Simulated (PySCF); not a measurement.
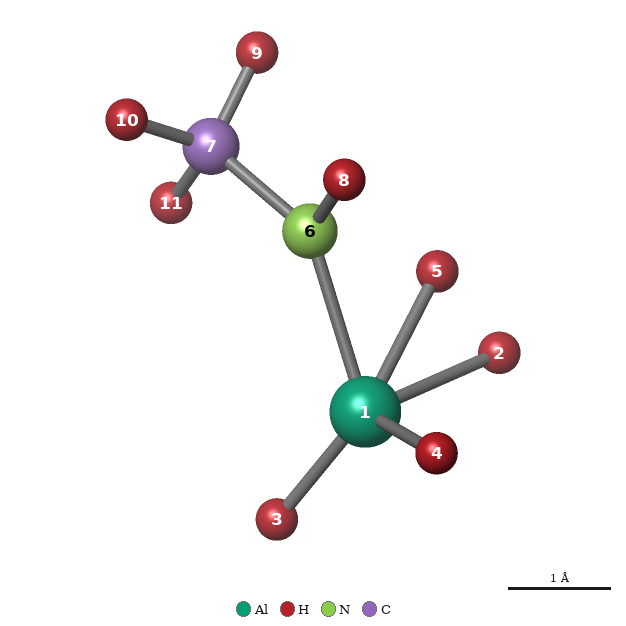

Source: calculation with PySCF.

Orthographic view with a scale bar. Geometry: start.

Give an XYZ file in the frame of the picture: x to the right, y up, z towards the viewer, origin at the mean of the atomic positions.

```xyz
11
CH8AlN
Al   0.52  -1.43   0.35
H    1.84  -0.84  -0.82
H   -0.35  -2.49  -0.37
H    1.23  -1.83   1.67
H    1.23  -0.04  -0.47
N   -0.02   0.36   0.36
C   -1.00   1.19  -0.33
H    0.32   0.86   1.18
H   -0.55   2.12  -0.70
H   -1.83   1.46   0.32
H   -1.39   0.64  -1.18
```

Cost: a run of the PBE0-D4/def2-SVP calculation behind this (11 atoms in its input) needed 90 s of wall time on 4 threads of Arm Neoverse V1. The host was shared with other jobs, which can slow a run.
